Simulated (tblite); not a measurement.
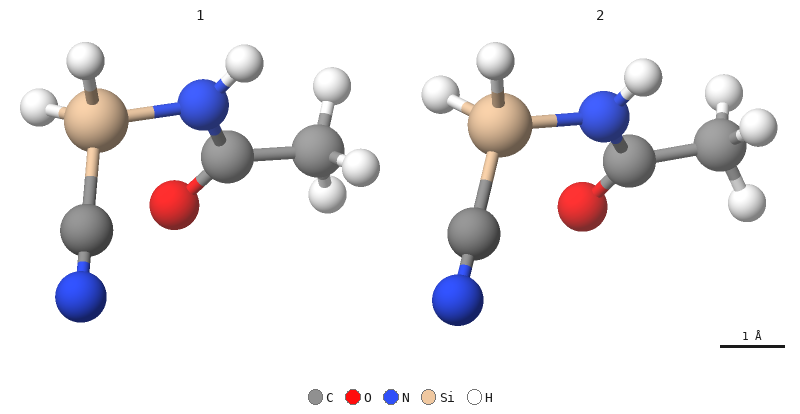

Two geometries of C3H6N2OSi, drawn at one scale. One is the start of a relaxation, the other its converged end. Style: ball-and-stick. Shown at a tilt.

These are results of GFN2-xTB geometry optimisation, gas phase (tblite 0.8.0), not measurements. 

Which one is relaxed?

Answer. Structure 1 is the relaxed one. The largest move after the best rigid fit is that of an H atom, 0.63 Å. By element the largest moves are H 0.63 Å, N 0.38 Å, O 0.37 Å, C 0.23 Å, Si 0.15 Å. Near-neighbour distances that change, for instance: O–Si 2.995 → 2.630 Å, H–Si 1.480 → 1.453 Å, C–N 1.168 → 1.145 Å, C–N 1.372 → 1.351 Å. Bond angles that change, for instance: Si–N–H 116.1° → 127.3°, H–Si–H 105.6° → 115.2°, C–N–Si 121.2° → 112.1°. Among other motions, groups turn about C–C by about 35°. Over 121 geometry steps the energy falls by 0.225 eV. Cost: 1.2 s on 1 thread of Arm Neoverse N1, on a shared host.
